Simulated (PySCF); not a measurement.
## C$_{5}$H$_{9}$BO$_{3}$: NMR shielding calculation

C$_{5}$H$_{9}$BO$_{3}$, computed with GIAO PBE0/pcSseg-1 NMR shielding, non-relativistic, gas phase (PySCF 2.14.0).

The geometry comes from this level: GFN2-xTB. Figures and captions count atoms from 1; the log counts them from 0 in places.

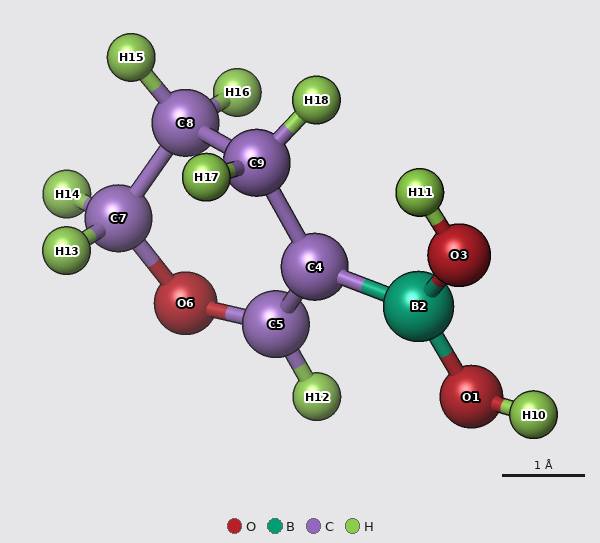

Fig. 1: The structure (ball-and-stick view, seen at a tilt; atoms are numbered from 1 in the order of the input). Bond lengths as drawn: B–C 1.56 Å, B–O 1.35 to 1.37 Å, C–C 1.34 to 1.53 Å, C–H 1.08 to 1.10 Å, C–O 1.35 to 1.42 Å and H–O 0.96 Å.

Input
```
{"job": {"xc": "PBE0", "basis": "pcSseg-1", "kind": "nmr", "pop": true}, "charge": 0, "multiplicity": 1}
O     -2.938340    -1.024816    -0.347857
B     -2.103641     0.041007    -0.363236
O     -2.643752     1.259882    -0.666368
C     -0.585690    -0.174696    -0.051997
C     -0.109772    -1.406167     0.165616
O      1.171612    -1.765307     0.398499
C      2.130058    -0.735631     0.237423
C      1.627917     0.595608     0.784265
C      0.370130     0.999248     0.018213
H     -3.844279    -0.792662    -0.557184
H     -2.032065     1.993331    -0.684060
H     -0.762627    -2.266261     0.172796
H      2.366409    -0.632984    -0.830698
H      3.024771    -1.076213     0.764887
H      2.408977     1.350598     0.689442
H      1.386399     0.471711     1.841662
H      0.636757     1.328387    -0.991996
H     -0.111623     1.841284     0.523441
```

The first line tells a small driver script what to run in PySCF; the rest is the geometry in Å.

Launch command:
```bash
OMP_NUM_THREADS=1 python <driver script> task.json out
```

What the program printed
```
coarse grid: 15360 points
cycle   1  E = -445.7708696960  dE =  1.476e+00  |g| = 9.589e-01  |ddm| = 3.792e+00
cycle   2  E = -445.6501159163  dE =  1.208e-01  |g| = 1.283e+00  |ddm| = 1.524e+00
cycle   3  E = -445.9379729270  dE = -2.879e-01  |g| = 1.018e-01  |ddm| = 9.179e-01
cycle   4  E = -445.9397055523  dE = -1.733e-03  |g| = 4.919e-02  |ddm| = 1.201e-01
cycle   5  E = -445.9402061823  dE = -5.006e-04  |g| = 1.859e-02  |ddm| = 5.544e-02
cycle   6  E = -445.9402752378  dE = -6.906e-05  |g| = 5.506e-03  |ddm| = 2.014e-02
cycle   7  E = -445.9402819684  dE = -6.731e-06  |g| = 8.135e-04  |ddm| = 5.468e-03
final grid: 149224 points
cycle   8  E = -446.0223593950  dE = -4.614e-05  |g| = 1.297e-02  |ddm| = 3.169e-02
cycle   9  E = -446.0223170002  dE =  4.239e-05  |g| = 1.996e-02  |ddm| = 2.181e-02
cycle  10  E = -446.0223914576  dE = -7.446e-05  |g| = 2.094e-03  |ddm| = 1.410e-02
cycle  11  E = -446.0223924676  dE = -1.010e-06  |g| = 3.691e-04  |ddm| = 2.183e-03
cycle  12  E = -446.0223924941  dE = -2.652e-08  |g| = 1.428e-04  |ddm| = 4.228e-04
cycle  13  E = -446.0223924985  dE = -4.413e-09  |g| = 3.826e-05  |ddm| = 1.381e-04
cycle  14  E = -446.0223924988  dE = -3.087e-10  |g| = 9.762e-06  |ddm| = 3.697e-05
```

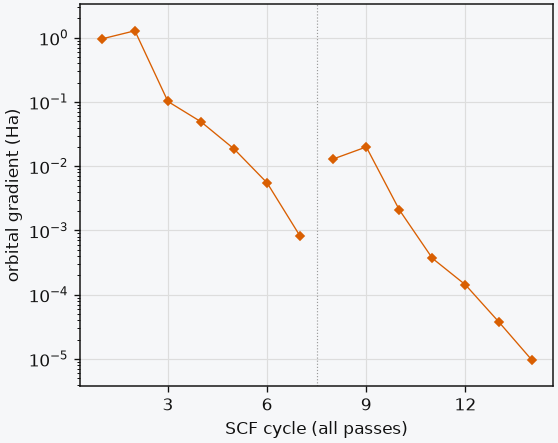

Fig. 2: Convergence of the self-consistent field: orbital gradient against the SCF cycle. The dotted line marks the change from a coarse to the final integration grid. The first 7 cycles use a coarse grid, the final grid takes over at cycle 8, and the field converges after 14 cycles in all.

```
converged SCF energy = -446.0223924988

GIAO shielding tensors (ppm)
atom      isotropic    diamagn.    paramagn.     s11        s22        s33       span
  0 O      236.786     385.626    -148.840    145.032    277.223    288.104    143.072
  1 B       74.366     195.271    -120.905     61.719     68.421     92.958     31.239
  2 O      226.206     387.838    -161.632    119.994    263.400    295.224    175.230
  3 C       83.580     263.721    -180.141      0.193     76.591    173.956    173.763
  4 C       22.364     250.341    -227.977    -89.735     49.514    107.313    197.048
  5 O      199.294     396.052    -196.758     72.542    190.186    335.153    262.610
  6 C      119.041     245.699    -126.658     96.429    107.459    153.236     56.807
  7 C      161.208     248.807     -87.599    153.773    159.189    170.662     16.889
  8 C      162.495     248.511     -86.015    152.182    161.532    173.772     21.590
  9 H       28.065      28.981      -0.915     21.908     23.818     38.470     16.562
 10 H       27.639      33.555      -5.916     20.307     26.722     35.889     15.582
 11 H       24.368      31.055      -6.687     20.355     24.674     28.076      7.720
 12 H       27.804      30.178      -2.374     23.383     26.912     33.117      9.734
 13 H       27.304      28.303      -0.999     22.742     26.865     32.305      9.563
 14 H       30.057      29.811       0.247     25.442     28.061     36.668     11.226
 15 H       29.881      30.974      -1.093     25.979     28.007     35.657      9.678
 16 H       29.647      32.163      -2.516     25.618     27.825     35.497      9.879
 17 H       29.962      32.819      -2.857     24.546     29.908     35.432     10.886
```

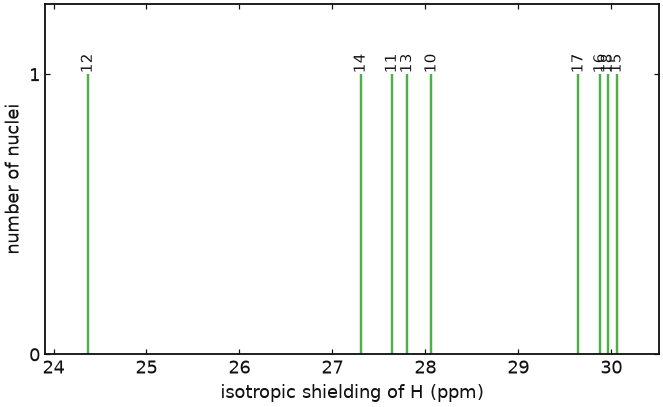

Fig. 3: Isotropic shieldings of the hydrogen nuclei in this fixed geometry, labelled by atom number; shielding grows to the right, so chemical shift grows to the left. The least shielded is H12 (24.4 ppm), the most shielded H15 (30.1 ppm).

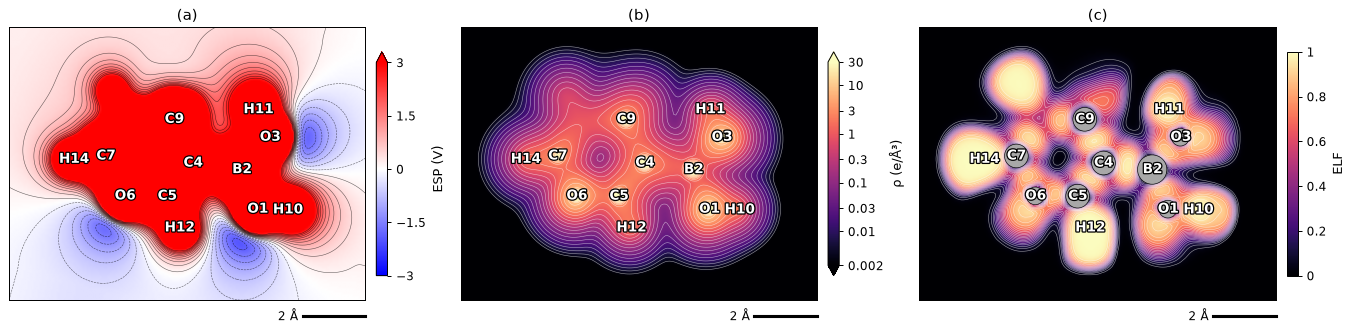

Fig. 4: (a) electrostatic potential; (b) electron density; (c) ELF on the plane of atoms C4, C5 and O6. Grey discs, where drawn, cover atomic cores. The section cuts through O, B, C and H sites. C–C (1.34 Å): ρ is about 2.3 e/Å³ halfway; the ELF peaks at about 0.95 between the atoms; a double or triple bond. B–O (1.35 Å): ρ at the midpoint is about 2.2 e/Å³; the ELF peaks at about 0.90 between the atoms (a shared but strongly polarised pair). C–B (1.56 Å): ρ is about 1.4 e/Å³ halfway; the ELF peaks at about 1 between the atoms (a covalent bond).

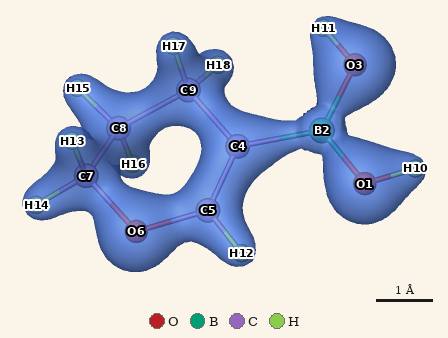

Fig. 5: Isosurface of the total electron density at 1 e/Å³ (blue), seen at a tilt. At this value the surface is in one piece. On the grid the lowest density along these lines, outside the cores, is 2.3 e/Å³ (C–C, 1.34 Å), 2 e/Å³ (C–O, 1.35 Å), 1.6 e/Å³ (B–O, 1.35 Å) and 1.3 e/Å³ (C–B, 1.56 Å).

Summary

- outcome: converged
- total energy: −446.022392 hartree
- HOMO: −6.44 eV
- LUMO: 0.14 eV
- dipole moment: 2.59 D
- isotropic shielding, O: 199.3 to 236.8 ppm
- isotropic shielding, B: 74.4 ppm
- isotropic shielding, C: 22.4 to 162.5 ppm
- isotropic shielding, H: 24.4 to 30.1 ppm
- hardware: 1 CPU thread, shared host
- wall time: 35 s
- peak memory: 0.87 GiB

Hardware: one thread of Arm Neoverse V2. The machine was shared with other jobs.
